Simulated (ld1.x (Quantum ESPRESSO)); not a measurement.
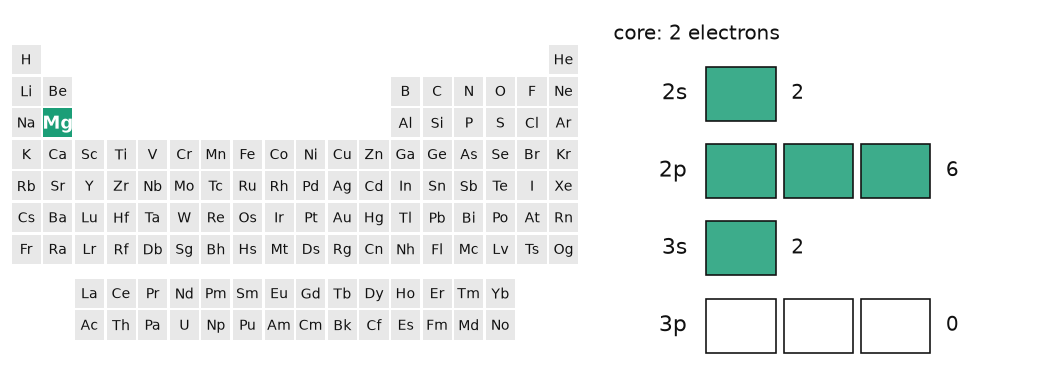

Fig. 1: Left, the place of magnesium in the periodic table; right, the valence shells of the reference configuration: a box for each of the 2l + 1 orbitals, shaded by the share of the shell that is filled, with the electron count at the right.

## Run report: Mg, pseudopotential generation (part 1 of 2)

- system: magnesium (Mg, Z = 12), core [He], reference valence 2s2 2p6 3s2 3p0, valence charge 10.
- method: ultrasoft potential, PBEsol, scalar-relativistic, made with ld1.x (Quantum ESPRESSO) 7.5

**Input**
```
 &input
   title='Mg', zed=12., rel=1, dft='PBESOL', iswitch=3,
   config='[Ne] 3s2 3p0',
   nld=2, rlderiv=1.35, eminld=-8.0, emaxld=5.0, deld=0.04
 /
 &inputp
   pseudotype=3, tm=.true., lloc=-1, rcloc=1.10,
   nlcc=.true., rcore=1.20,
   file_pseudopw='Mg.UPF', file_wfcaegen='ae.wfc', file_wfcncgen='nc.wfc', file_beta='beta', file_chi='chi', file_wfcusgen='us.wfc'
 /
4
2S  1  0   2.00   0.00  1.10  1.25  0.0
3S  2  0   2.00   0.00  1.10  1.25  0.0
2P  2  1   6.00   0.00  1.10  1.20  0.0
3P  3  1   0.00   0.00  1.10  1.20  0.0
 &test
   configts(1)='2s2 2p6 3s2 3p0'
 /
```

**Input of the test run**
```
 &input
   title='Mg', zed=12., rel=1, dft='PBESOL', iswitch=2,
   config='[Ne] 3s2 3p0'
 /
 &test
   file_pseudo='Mg.UPF', nconf=8,
   configts(1)='2s2 2p6 3s2 3p0',
   configts(2)='2s2 2p6 3s1 3p0',
   configts(3)='2s2 2p6 3s0 3p0',
   configts(4)='2s2 2p6 3s1.5 3p0',
   configts(5)='2s2 2p6 3s0 3p2',
   configts(6)='2s1 2p6 3s2 3p0',
   configts(7)='2s2 2p6 3s1 3p1',
   configts(8)='2s2 2p6 3s0 3p1'
 /
```

Launched with:
```bash
ld1.x < Mg.in > Mg.out
```

**Log**
```
     Program LD1 v.7.5
     --------------------------- All-electron run ----------------------------

     Mg
     scalar relativistic calculation

     atomic number is 12.00
     dft =PBESOL   lsd =0 sic =0 latt =0  beta=0.20 tr2=1.0E-14
     Exchange-correlation= PBESOL
                           (   1   4  10   8   0   0   0)
     mesh =1129 r(mesh) = 100.99726 a.u. xmin = -7.00 dx = 0.01250
     1 Ry =  13.60569312 eV, c = 137.03599908

     n l     nl                  e(Ry)          e(Ha)          e(eV)
     1 0     1S 1( 2.00)       -92.3614       -46.1807     -1256.6411
     2 0     2S 1( 2.00)        -5.8500        -2.9250       -79.5934
     2 1     2P 1( 6.00)        -3.4214        -1.7107       -46.5510
     3 0     3S 1( 2.00)        -0.3439        -0.1720        -4.6792
     3 1     3P 1( 0.00)        -0.0959        -0.0480        -1.3054

     final scf error:  9.5E-15 reached in  28 iterations

     Etot =    -399.681241 Ry,    -199.840621 Ha,   -5437.940313 eV

     Ekin =     400.031463 Ry,     200.015731 Ha,    5442.705318 eV
     Encl =    -959.622327 Ry,    -479.811163 Ha,  -13056.326892 eV
     Eh   =     191.669192 Ry,      95.834596 Ha,    2607.792209 eV
     Exc  =     -31.759569 Ry,     -15.879784 Ha,    -432.110949 eV

     normalization and overlap integrals

     s(1S/1S) =  1.000000  <r> =   0.1308  <r2> =    0.0231  r(max) =   0.0854
     s(2S/2S) =  1.000000  <r> =   0.6984  <r2> =    0.5875  r(max) =   0.5502
     s(2P/2P) =  1.000000  <r> =   0.6898  <r2> =    0.6120  r(max) =   0.4796
     s(3S/3S) =  1.000000  <r> =   3.1533  <r2> =   11.6604  r(max) =   2.5602
     s(3P/3P) =  1.000000  <r> =   4.5592  <r2> =   25.1389  r(max) =   3.4994

     ------------------------ End of All-electron run ------------------------

     --------------------- Generating US pseudopotential ---------------------

      Generating local potential from pseudized AE potential:
      Matching radius rcloc =   1.1000

      Local pseudo, rcloc= 1.094 Estimated cut-off energy=    20.20 Ry

      Computing core charge for nlcc:

       r > 1.21 : true rho core
       r < 1.21 : rho core = a sin(br)/r    a=   0.00  b=   2.48

      Integrated core pseudo-charge :   0.00

      Wfc   2S  rcut= 1.094  Using Troullier-Martins method
      Wfc-us  2S rcutus= 1.240  Estimated cut-off energy=    34.45 Ry

      Wfc   3S  rcut= 1.094  Using Troullier-Martins method
      Wfc-us  3S rcutus= 1.240  Estimated cut-off energy=    72.08 Ry

      Wfc   2P  rcut= 1.094  Using Troullier-Martins method
      Wfc-us  2P rcutus= 1.209  Estimated cut-off energy=    56.13 Ry

      Wfc   3P  rcut= 1.094  Using Troullier-Martins method
      Wfc-us  3P rcutus= 1.209  Estimated cut-off energy=   106.47 Ry

     ------------------- End of pseudopotential generation -------------------

     --------------------------- All-electron run ----------------------------

     Mg
     scalar relativistic calculation

     atomic number is 12.00
     dft =PBESOL   lsd =0 sic =0 latt =0  beta=0.20 tr2=1.0E-14
     Exchange-correlation= PBESOL
                           (   1   4  10   8   0   0   0)
     mesh =1129 r(mesh) = 100.99726 a.u. xmin = -7.00 dx = 0.01250
     1 Ry =  13.60569312 eV, c = 137.03599908

     n l     nl                  e(Ry)          e(Ha)          e(eV)
     1 0     1S 1( 2.00)       -92.3614       -46.1807     -1256.6411
     2 0     2S 1( 2.00)        -5.8500        -2.9250       -79.5934
     2 1     2P 1( 6.00)        -3.4214        -1.7107       -46.5510
     3 0     3S 1( 2.00)        -0.3439        -0.1720        -4.6792
     3 1     3P 1( 0.00)        -0.0959        -0.0480        -1.3054

     final scf error:  9.5E-15 reached in  28 iterations

     Etot =    -399.681241 Ry,    -199.840621 Ha,   -5437.940313 eV

     Ekin =     400.031463 Ry,     200.015731 Ha,    5442.705318 eV
     Encl =    -959.622327 Ry,    -479.811163 Ha,  -13056.326892 eV
     Eh   =     191.669192 Ry,      95.834596 Ha,    2607.792209 eV
     Exc  =     -31.759569 Ry,     -15.879784 Ha,    -432.110949 eV

     normalization and overlap integrals

     s(1S/1S) =  1.000000  <r> =   0.1308  <r2> =    0.0231  r(max) =   0.0854
     s(2S/2S) =  1.000000  <r> =   0.6984  <r2> =    0.5875  r(max) =   0.5502
     s(2P/2P) =  1.000000  <r> =   0.6898  <r2> =    0.6120  r(max) =   0.4796
     s(3S/3S) =  1.000000  <r> =   3.1533  <r2> =   11.6604  r(max) =   2.5602
     s(3P/3P) =  1.000000  <r> =   4.5592  <r2> =   25.1389  r(max) =   3.4994

     ------------------------ End of All-electron run ------------------------

     Computing logarithmic derivative in   1.34496
     Computing logarithmic derivative in   1.34496
     Computing the partial wave expansion
     R is outside the sphere for l=    0 j= 0.00
     R is outside the sphere for l=    0 j= 0.00
     R is outside the sphere for l=    1 j= 0.00
     R is outside the sphere for l=    1 j= 0.00

     ---------------------- Testing the pseudopotential ----------------------

     Mg
     scalar relativistic calculation

     atomic number is 12.00   valence charge is 10.00
     dft =PBESOL   lsd =0 sic =0 latt =0  beta=0.20 tr2=1.0E-14
     mesh =1129 r(mesh) = 100.99726 xmin = -7.00 dx = 0.01250

     n l     nl             e AE (Ry)        e PS (Ry)    De AE-PS (Ry)
     1 0     2S   1( 2.00)       -5.85000       -5.91889        0.06888  !
     2 1     2P   1( 6.00)       -3.42144       -3.49123        0.06979  !
     2 0     3S   1( 2.00)       -0.34392       -0.30644       -0.03748  !
     3 1     3P   1( 0.00)       -0.09594       -0.08846       -0.00748  !

     eps = 6.5E-15  iter = 29

     Etot =    -399.681241 Ry,    -199.840621 Ha,   -5437.940313 eV
     Etotps =  -124.539698 Ry,     -62.269849 Ha,   -1694.448914 eV

     Ekin =      34.906195 Ry,      17.453098 Ha,     474.922981 eV
     Encl =    -245.686624 Ry,    -122.843312 Ha,   -3342.736816 eV
     Ehrt =      96.175518 Ry,      48.087759 Ha,    1308.534586 eV
     Ecxc =     -16.422753 Ry,      -8.211377 Ha,    -223.442938 eV
     (Ecc =      -0.000000 Ry,      -0.000000 Ha,      -0.000000 eV)
     Epseu=       6.487966 Ry,       3.243983 Ha,      88.273274 eV

     ---------------------- End of pseudopotential test ----------------------
```

**Output of the test run (extracts)**
```
     ---------------------- Testing the pseudopotential ----------------------

     Mg
     scalar relativistic calculation

     atomic number is 12.00   valence charge is 10.00
     dft =PBESOL   lsd =0 sic =0 latt =0  beta=0.20 tr2=1.0E-14
     mesh =1129 r(mesh) = 100.99726 xmin = -7.00 dx = 0.01250

     n l     nl             e AE (Ry)        e PS (Ry)    De AE-PS (Ry)
     1 0     2S   1( 2.00)       -5.85000       -5.91889        0.06888  !
     2 1     2P   1( 6.00)       -3.42144       -3.49123        0.06979  !
     2 0     3S   1( 2.00)       -0.34392       -0.30644       -0.03748  !
     3 1     3P   1( 0.00)       -0.09594       -0.08846       -0.00748  !

     eps = 6.1E-15  iter = 29

     Etot =    -399.681241 Ry,    -199.840621 Ha,   -5437.940313 eV
     Etotps =  -124.539698 Ry,     -62.269849 Ha,   -1694.448919 eV

     Ekin =      34.906195 Ry,      17.453098 Ha,     474.922980 eV
     Encl =    -245.686625 Ry,    -122.843312 Ha,   -3342.736817 eV
     Ehrt =      96.175518 Ry,      48.087759 Ha,    1308.534587 eV
     Ecxc =     -16.422753 Ry,      -8.211377 Ha,    -223.442938 eV
     (Ecc =      -0.000000 Ry,      -0.000000 Ha,      -0.000000 eV)
     Epseu=       6.487966 Ry,       3.243983 Ha,      88.273270 eV

     ---------------------- End of pseudopotential test ----------------------

     ---------------------- Testing the pseudopotential ----------------------

     Mg
     scalar relativistic calculation

     atomic number is 12.00   valence charge is 10.00
     dft =PBESOL   lsd =0 sic =0 latt =0  beta=0.20 tr2=1.0E-14
     mesh =1129 r(mesh) = 100.99726 xmin = -7.00 dx = 0.01250

     n l     nl             e AE (Ry)        e PS (Ry)    De AE-PS (Ry)
     1 0     2S   1( 2.00)       -6.51610       -6.44924       -0.06686  !
     2 1     2P   1( 6.00)       -4.08671       -4.02137       -0.06534  !
     2 0     3S   1( 1.00)       -0.83126       -0.73358       -0.09768  !
     3 1     3P   1( 0.00)       -0.51525       -0.45435       -0.06090  !

     eps = 8.3E-15  iter = 24

     Etot =    -399.099104 Ry,    -199.549552 Ha,   -5430.019939 eV
     Etotps =  -124.023570 Ry,     -62.011785 Ha,   -1687.426628 eV
     dEtot_ae =       0.582137 Ry
     dEtot_ps =       0.516129 Ry,   Delta E=       0.066008 Ry

     Ekin =      35.722523 Ry,      17.861261 Ha,     486.029684 eV
     Encl =    -240.492144 Ry,    -120.246072 Ha,   -3272.062307 eV
     Ehrt =      91.220058 Ry,      45.610029 Ha,    1241.112115 eV
     Ecxc =     -16.169442 Ry,      -8.084721 Ha,    -219.996469 eV
     (Ecc =      -0.000000 Ry,      -0.000000 Ha,      -0.000000 eV)
     Epseu=       5.695436 Ry,       2.847718 Ha,      77.490350 eV

     ---------------------- End of pseudopotential test ----------------------

     ---------------------- Testing the pseudopotential ----------------------

     Mg
     scalar relativistic calculation

     atomic number is 12.00   valence charge is 10.00
     dft =PBESOL   lsd =0 sic =0 latt =0  beta=0.20 tr2=1.0E-14
     mesh =1129 r(mesh) = 100.99726 xmin = -7.00 dx = 0.01250

     n l     nl             e AE (Ry)        e PS (Ry)    De AE-PS (Ry)
     1 0     2S   1( 2.00)       -7.32461       -7.33866        0.01404  !
     2 1     2P   1( 6.00)       -4.89325       -4.90867        0.01542  !
     2 0     3S   1( 0.00)       -1.32584       -1.51852        0.19268  !
     3 1     3P   1( 0.00)       -0.93494       -0.81510       -0.11984  !

     eps = 9.0E-15  iter = 16

     Etot =    -398.010118 Ry,    -199.005059 Ha,   -5415.203532 eV
     Etotps =  -123.033011 Ry,     -61.516506 Ha,   -1673.949392 eV
     dEtot_ae =       1.671123 Ry
     dEtot_ps =       1.506687 Ry,   Delta E=       0.164435 Ry

     Ekin =      30.960757 Ry,      15.480379 Ha,     421.242561 eV
     Encl =    -231.157706 Ry,    -115.578853 Ha,   -3145.060805 eV
     Ehrt =      83.704754 Ry,      41.852377 Ha,    1138.861197 eV
     Ecxc =     -15.654992 Ry,      -7.827496 Ha,    -212.997013 eV
     (Ecc =      -0.000000 Ry,      -0.000000 Ha,      -0.000000 eV)
     Epseu=       9.114175 Ry,       4.557088 Ha,     124.004669 eV

     ---------------------- End of pseudopotential test ----------------------

     ---------------------- Testing the pseudopotential ----------------------

     Mg
     scalar relativistic calculation

     atomic number is 12.00   valence charge is 10.00
     dft =PBESOL   lsd =0 sic =0 latt =0  beta=0.20 tr2=1.0E-14
     mesh =1129 r(mesh) = 100.99726 xmin = -7.00 dx = 0.01250

     n l     nl             e AE (Ry)        e PS (Ry)    De AE-PS (Ry)
     1 0     2S   1( 2.00)       -6.16301       -6.17172        0.00871  !
     2 1     2P   1( 6.00)       -3.73412       -3.74400        0.00988  !
     2 0     3S   1( 1.50)       -0.57941       -0.51417       -0.06524  !
     3 1     3P   1( 0.00)       -0.29523       -0.26450       -0.03073  !

     eps = 9.1E-15  iter = 18

     Etot =    -399.451277 Ry,    -199.725638 Ha,   -5434.811491 eV
     Etotps =  -124.335206 Ry,     -62.167603 Ha,   -1691.666661 eV
     dEtot_ae =       0.229964 Ry
     dEtot_ps =       0.204492 Ry,   Delta E=       0.025472 Ry

     Ekin =      35.276222 Ry,      17.638111 Ha,     479.957455 eV
     Encl =    -243.205786 Ry,    -121.602893 Ha,   -3308.983291 eV
     Ehrt =      93.750990 Ry,      46.875495 Ha,    1275.547196 eV
     Ecxc =     -16.293152 Ry,      -8.146576 Ha,    -221.679630 eV
     (Ecc =      -0.000000 Ry,      -0.000000 Ha,      -0.000000 eV)
     Epseu=       6.136520 Ry,       3.068260 Ha,      83.491609 eV

     ---------------------- End of pseudopotential test ----------------------

     ---------------------- Testing the pseudopotential ----------------------

     Mg
     scalar relativistic calculation

     atomic number is 12.00   valence charge is 10.00
     dft =PBESOL   lsd =0 sic =0 latt =0  beta=0.20 tr2=1.0E-14
     mesh =1129 r(mesh) = 100.99726 xmin = -7.00 dx = 0.01250

     n l     nl             e AE (Ry)        e PS (Ry)    De AE-PS (Ry)
     1 0     2S   1( 2.00)       -6.14092       -6.23838        0.09746  !
     2 1     2P   1( 6.00)       -3.70995       -3.80866        0.09872  !
     2 0     3S   1( 0.00)       -0.46815       -0.45215       -0.01600  !
     3 1     3P   1( 2.00)       -0.19383       -0.18371       -0.01012  !

     eps = 6.4E-15  iter = 30

     Etot =    -399.157493 Ry,    -199.578747 Ha,   -5430.814358 eV
     Etotps =  -124.082886 Ry,     -62.041443 Ha,   -1688.233673 eV
     dEtot_ae =       0.523748 Ry
     dEtot_ps =       0.456812 Ry,   Delta E=       0.066936 Ry

     Ekin =      34.492805 Ry,      17.246402 Ha,     469.298515 eV
     Encl =    -242.368801 Ry,    -121.184400 Ha,   -3297.595523 eV
     Ehrt =      93.353646 Ry,      46.676823 Ha,    1270.141058 eV
     Ecxc =     -16.209449 Ry,      -8.104724 Ha,    -220.540784 eV
     (Ecc =      -0.000000 Ry,      -0.000000 Ha,      -0.000000 eV)
     Epseu=       6.648912 Ry,       3.324456 Ha,      90.463061 eV
```

(Continued in part 2.) Outcome of the run: generated, but the overlap operator is not positive, so unusable; the Bessel test doesn't meet the 2p level; the pseudo-atom misses its reference levels by up to 0.95 eV (2p).

Run time: the run behind this needed 1.9 s on one thread (processor not recorded).
